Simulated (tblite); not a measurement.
# C4H13Al2N: geometry relaxation (part 1 of 2)

C4H13Al2N, computed with GFN2-xTB geometry optimisation, gas phase (tblite 0.8.0).

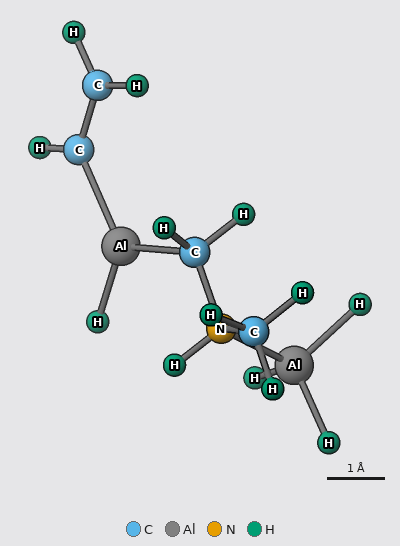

**Figure 1.** The starting structure (ball-and-stick view, seen at an oblique angle). Sticks mark near contacts. Bond lengths as drawn: Al–C 1.95 to 2.03 Å, Al–H 1.60 to 1.61 Å, Al–N 1.94 Å, C–C 1.34 Å, C–H 1.08 to 1.13 Å, C–N 1.47 Å and H–N 1.06 Å.

The input
```
{"job": {"xc": "GFN2-xTB", "basis": "xTB", "kind": "relax"}, "charge": 0, "multiplicity": 1}
C      3.648500    -0.554500     0.996500
C      3.156000    -1.047200    -0.151200
Al     1.314600    -0.711900    -0.713600
C      0.086900     0.425600     0.427300
N     -1.264000     0.604900    -0.123600
C     -1.926500     1.753800     0.506500
Al    -2.380300    -0.966600     0.072700
H      3.026300     0.066600     1.648300
H      4.669400    -0.759200     1.291900
H      3.791700    -1.664100    -0.769900
H      0.755800    -1.332100    -2.083500
H      0.031900    -0.027500     1.456800
H      0.614700     1.393300     0.523900
H     -1.174400     0.820400    -1.154700
H     -2.023700     1.606400     1.608800
H     -2.935100     1.919700     0.086800
H     -1.337600     2.688900     0.337200
H     -1.823900    -2.151000    -0.848200
H     -3.878800    -0.620200    -0.351200
H     -2.356700    -1.434700     1.609500
```

The first line tells a small driver script what to run in tblite; the rest is the geometry in Å.

Run as:
```bash
OMP_NUM_THREADS=1 python <driver script> task.json out
```

Log
```
step      E/eV     max force
  0    -549.39771    2.242
  1    -549.55801    1.567
  2    -549.69326    0.805
  3    -549.73096    0.591
  4    -549.75804    0.413
  5    -549.77582    0.273
  6    -549.78479    0.259
  7    -549.79715    0.268
  8    -549.80849    0.260
  9    -549.81956    0.254
 10    -549.82964    0.273
 11    -549.84065    0.273
 12    -549.85199    0.288
 13    -549.86215    0.287
 14    -549.86897    0.183
 15    -549.87308    0.150
 16    -549.87631    0.155
 17    -549.87969    0.168
 18    -549.88427    0.194
 19    -549.89121    0.200
 20    -549.90110    0.215
 21    -549.91319    0.255
 22    -549.92663    0.260
 23    -549.94075    0.275
 24    -549.95392    0.266
 25    -549.96703    0.299
 26    -549.98087    0.299
 27    -549.99302    0.251
 28    -550.00230    0.216
 29    -550.00921    0.201
 30    -550.01524    0.226
 31    -550.02266    0.271
 32    -550.03335    0.336
 33    -550.04736    0.435
 34    -550.06436    0.389
 35    -550.08524    0.378
 36    -550.09937    0.351
 37    -550.11310    0.282
 38    -550.13086    0.285
 39    -550.14878    0.361
 40    -550.16662    0.335
 41    -550.18059    0.268
 42    -550.18833    0.192
 43    -550.19360    0.224
 44    -550.19913    0.190
 45    -550.20985    0.182
 46    -550.21556    0.195
 47    -550.22368    0.239
 48    -550.22942    0.248
 49    -550.23782    0.212
 50    -550.24629    0.207
 51    -550.25320    0.148
 52    -550.25707    0.122
 53    -550.25985    0.100
 54    -550.26279    0.135
 55    -550.26544    0.105
 56    -550.26751    0.124
 57    -550.26954    0.112
 58    -550.27226    0.139
 59    -550.27562    0.145
 60    -550.27836    0.122
 61    -550.28093    0.118
 62    -550.28379    0.130
 63    -550.28751    0.157
 64    -550.29114    0.128
 65    -550.29366    0.107
 66    -550.29534    0.086
 67    -550.29697    0.102
 68    -550.29901    0.113
 69    -550.30141    0.121
 70    -550.30383    0.117
 71    -550.30594    0.123
 72    -550.30797    0.108
 73    -550.31001    0.103
 74    -550.31231    0.105
 75    -550.31458    0.097
 76    -550.31685    0.097
 77    -550.31919    0.143
 78    -550.32175    0.169
 79    -550.32414    0.167
 80    -550.32638    0.118
 81    -550.32817    0.070
 82    -550.32966    0.100
 83    -550.33111    0.096
 84    -550.33287    0.109
 85    -550.33449    0.079
 86    -550.33565    0.072
 87    -550.33644    0.065
 88    -550.33723    0.068
 89    -550.33803    0.066
 90    -550.33866    0.061
 91    -550.33906    0.052
 92    -550.33930    0.029
 93    -550.33930    0.029
 94    -550.33939    0.024
 95    -550.33959    0.028
 96    -550.33966    0.029
 97    -550.33980    0.023
 98    -550.33988    0.021
 99    -550.33999    0.026
100    -550.34011    0.028
101    -550.34023    0.030
102    -550.34032    0.025
103    -550.34038    0.016
104    -550.34042    0.016
105    -550.34046    0.024
106    -550.34051    0.026
107    -550.34056    0.017
108    -550.34060    0.015
109    -550.34064    0.018
110    -550.34068    0.023
111    -550.34074    0.024
112    -550.34081    0.028
113    -550.34088    0.025
114    -550.34095    0.019
115    -550.34101    0.023
116    -550.34108    0.024
117    -550.34116    0.025
118    -550.34122    0.021
119    -550.34128    0.025
120    -550.34134    0.024
121    -550.34140    0.022
122    -550.34144    0.014
123    -550.34146    0.014
124    -550.34149    0.015
125    -550.34151    0.018
126    -550.34154    0.020
127    -550.34158    0.016
128    -550.34162    0.017
129    -550.34166    0.014
130    -550.34169    0.017
131    -550.34172    0.013
132    -550.34174    0.015
133    -550.34177    0.015
134    -550.34179    0.015
135    -550.34182    0.013
136    -550.34184    0.010
137    -550.34187    0.010
138    -550.34189    0.009
139    -550.34191    0.011
140    -550.34192    0.010
141    -550.34193    0.009
142    -550.34195    0.009
143    -550.34198    0.015
144    -550.34201    0.021
145    -550.34204    0.021
146    -550.34207    0.012
147    -550.34209    0.013
148    -550.34211    0.009
149    -550.34212    0.012
150    -550.34215    0.011
151    -550.34217    0.012
152    -550.34220    0.011
153    -550.34222    0.010
154    -550.34223    0.009
155    -550.34224    0.008
156    -550.34226    0.008
157    -550.34227    0.009
158    -550.34229    0.012
159    -550.34232    0.013
160    -550.34234    0.014
161    -550.34237    0.009
162    -550.34238    0.007
163    -550.34240    0.009
164    -550.34241    0.011
165    -550.34243    0.010
166    -550.34244    0.011
167    -550.34245    0.009
168    -550.34247    0.011
169    -550.34249    0.013
170    -550.34252    0.011
171    -550.34255    0.013
172    -550.34259    0.018
173    -550.34265    0.023
174    -550.34272    0.025
175    -550.34279    0.016
176    -550.34282    0.016
177    -550.34285    0.011
178    -550.34286    0.010
179    -550.34287    0.007
180    -550.34288    0.007
181    -550.34289    0.008
182    -550.34290    0.010
183    -550.34291    0.008
184    -550.34292    0.006
185    -550.34293    0.007
186    -550.34294    0.008
187    -550.34295    0.009
188    -550.34296    0.008
189    -550.34297    0.008
190    -550.34298    0.007
191    -550.34299    0.007
192    -550.34300    0.007
193    -550.34301    0.005
194    -550.34302    0.007
195    -550.34303    0.009
196    -550.34304    0.009
197    -550.34305    0.009
198    -550.34306    0.009
199    -550.34308    0.009
200    -550.34309    0.010
201    -550.34311    0.010
202    -550.34313    0.011
203    -550.34315    0.015
204    -550.34318    0.012
205    -550.34319    0.008
206    -550.34321    0.008
207    -550.34322    0.010
208    -550.34324    0.013
209    -550.34326    0.010
210    -550.34328    0.009
211    -550.34329    0.009
212    -550.34331    0.010
213    -550.34333    0.010
214    -550.34335    0.007
215    -550.34336    0.008
216    -550.34337    0.007
217    -550.34338    0.009
218    -550.34339    0.007
219    -550.34340    0.007
220    -550.34341    0.006
221    -550.34342    0.006
222    -550.34342    0.006
223    -550.34343    0.005
224    -550.34344    0.006
225    -550.34345    0.008
226    -550.34345    0.006
227    -550.34346    0.005
228    -550.34346    0.006
229    -550.34347    0.008
230    -550.34348    0.009
231    -550.34348    0.009
232    -550.34349    0.008
233    -550.34350    0.006
234    -550.34350    0.004
235    -550.34351    0.004
236    -550.34351    0.005
237    -550.34351    0.006
238    -550.34352    0.008
239    -550.34353    0.008
240    -550.34353    0.006
241    -550.34354    0.005
242    -550.34354    0.005
243    -550.34354    0.005
244    -550.34355    0.005
245    -550.34355    0.004
246    -550.34355    0.004
```

Trajectory as extended XYZ (Å, eV, eV/Å), 11 of the 12 frames kept, from step=0 to step=246
```
20
Properties=species:S:1:pos:R:3:forces:R:3 step=0 energy=-549.39771
C     3.6485   -0.5545    0.9965   -0.1950  -0.1270  -0.3850
C     3.1560   -1.0472   -0.1512   -0.1170   0.3690   0.4710
Al    1.3146   -0.7119   -0.7136   -0.7220  -0.6930  -0.5970
C     0.0869    0.4256    0.4273    0.4670  -0.5860   0.0640
N    -1.2640    0.6049   -0.1236    0.3120   1.1020  -0.5050
C    -1.9265    1.7538    0.5065   -0.0560   0.7320   0.1750
Al   -2.3803   -0.9666    0.0727   -1.2490  -1.8290   0.3500
H     3.0263    0.0666    1.6483    0.3670  -0.2280  -0.1670
H     4.6694   -0.7592    1.2919   -0.0650   0.1440   0.2570
H     3.7917   -1.6641   -0.7699    0.3640  -0.1720  -0.0980
H     0.7558   -1.3321   -2.0835    0.2350   0.4250   0.4430
H     0.0319   -0.0275    1.4568   -0.2020   0.4670  -0.5840
H     0.6147    1.3933    0.5239   -0.2390   0.1760   0.2540
H    -1.1744    0.8204   -1.1547   -0.0950  -0.2940   1.0270
H    -2.0237    1.6064    1.6088    0.0690  -0.1150  -0.8110
H    -2.9351    1.9197    0.0868    0.3340  -0.2680   0.1730
H    -1.3376    2.6889    0.3372   -0.3000  -0.4870   0.1500
H    -1.8239   -2.1510   -0.8482    0.4290   0.4580  -0.0370
H    -3.8788   -0.6202   -0.3512    0.3450   0.4740  -0.0670
H    -2.3567   -1.4347    1.6095    0.3180   0.4520  -0.1130
20
Properties=species:S:1:pos:R:3:forces:R:3 step=22 energy=-549.92663
C     3.5602   -0.5988    0.9440   -0.0140  -0.0920   0.0170
C     3.0349   -1.1972   -0.1312   -0.0600  -0.0450   0.0680
Al    1.1704   -0.8485   -0.7286    0.0940  -0.1780   0.1410
C     0.0657    0.3922    0.4202    0.0370  -0.0300  -0.0070
N    -1.2793    0.6307   -0.1200   -0.0600  -0.0730   0.0330
C    -1.9728    1.7568    0.4932    0.0550   0.0100  -0.0530
Al   -2.3277   -1.0415    0.1831    0.0570   0.1350  -0.0130
H     2.9347   -0.0510    1.6477    0.1280  -0.0220  -0.2080
H     4.6154   -0.6457    1.2066   -0.1700  -0.0510  -0.0100
H     3.7133   -1.7814   -0.7682    0.0020   0.1700   0.0920
H     0.8274   -1.0980   -2.1924   -0.0690   0.0460  -0.2460
H    -0.0579    0.0013    1.4444    0.0070   0.1060  -0.0200
H     0.6239    1.3403    0.5207   -0.1340   0.1410   0.1180
H    -1.1975    0.7656   -1.1319   -0.0530   0.1240   0.1400
H    -2.0797    1.5519    1.5639    0.0870   0.0630  -0.1400
H    -2.9801    1.8493    0.0784    0.1140  -0.0230  -0.0280
H    -1.4249    2.6931    0.3417   -0.0730   0.0190   0.1060
H    -1.2550   -1.8947   -0.6988    0.0030  -0.1180   0.0930
H    -3.6879   -0.5349   -0.4417    0.0650  -0.1660   0.0010
H    -2.2882   -1.2790    1.7393   -0.0150  -0.0170  -0.0840
20
Properties=species:S:1:pos:R:3:forces:R:3 step=44 energy=-550.19913
C     3.3144   -0.7916    0.8366   -0.0210   0.0220  -0.0210
C     2.7882   -1.4452   -0.2032   -0.0280   0.0160  -0.1090
Al    1.0047   -0.7755   -0.7000   -0.1700   0.0580  -0.0620
C     0.1036    0.6276    0.4747    0.0730  -0.0280   0.0010
N    -1.2341    0.7456   -0.1472    0.0480  -0.1130   0.0490
C    -2.0124    1.8067    0.4766    0.0270  -0.0340  -0.0410
Al   -1.8795   -1.1156    0.2028   -0.0070   0.1050  -0.0040
H     2.6786   -0.1604    1.4425    0.0320   0.1250   0.0920
H     4.3486   -0.8483    1.1475    0.0330  -0.1110   0.0520
H     3.4570   -2.0830   -0.7769    0.0810  -0.0560  -0.0420
H     0.4901   -0.5630   -2.1735   -0.0300  -0.0670   0.0890
H    -0.0550    0.1619    1.4710   -0.0510   0.0430  -0.0310
H     0.4880    1.6368    0.6923    0.0680  -0.0530  -0.0490
H    -1.1192    0.9466   -1.1446    0.0260   0.0190   0.0900
H    -2.1138    1.5559    1.5338   -0.0870   0.0790  -0.0080
H    -3.0058    1.8848    0.0357   -0.0060  -0.0670  -0.0320
H    -1.4954    2.7646    0.3771   -0.0720   0.1020   0.0650
H    -0.5093   -2.0204   -0.0996    0.0760   0.0030  -0.0390
H    -3.0612   -1.2495   -0.8082    0.0530  -0.0180   0.0040
H    -2.1927   -1.0672    1.7326   -0.0450  -0.0240  -0.0080
```

Run time: the GFN2-xTB geometry optimisation behind this (20 atoms in its input) needed 2.1 s (wall time) on one thread of Arm Neoverse V1. The host was shared with other jobs.
